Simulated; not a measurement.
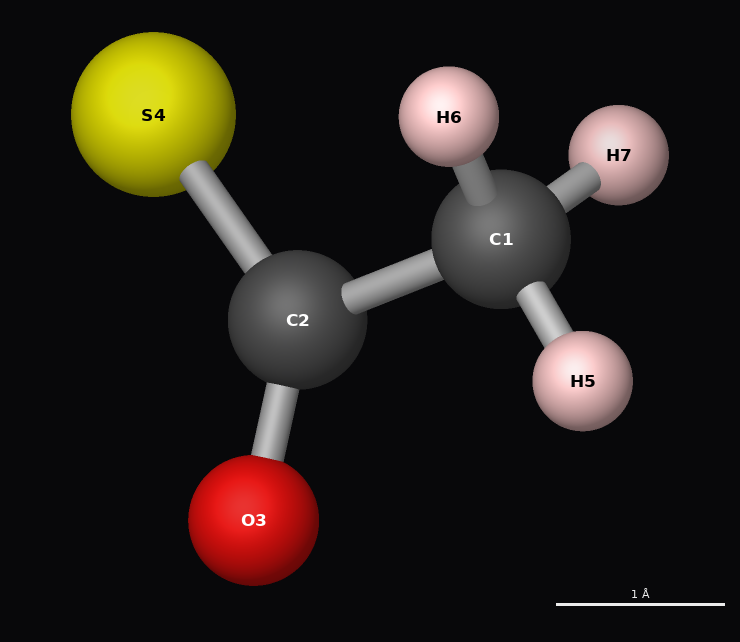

Orthographic view with a scale bar. The species has charge −1 and is a spin singlet. Computed geometry: PBE0-D4/def2-TZVPD optimisation. No frequency run is at hand to confirm it as a minimum.

Reconstruct the coordinates (Å) as seen: x to the right, y up, z towards the viewer, origin at the mean of the atomic positions.

```xyz
7
C2H3OS
C    0.56   0.15   0.38
C   -0.66  -0.34  -0.42
O   -0.92  -1.53  -0.38
S   -1.52   0.89  -1.27
H    1.04  -0.70   0.87
H    0.24   0.88   1.12
H    1.26   0.65  -0.29
```

The PBE0-D4/def2-TZVPD relaxation behind this (7 atoms in its input) took 2.1 min (wall time) on 2 threads of Arm Neoverse V2. The host was shared, and the program was a development build.
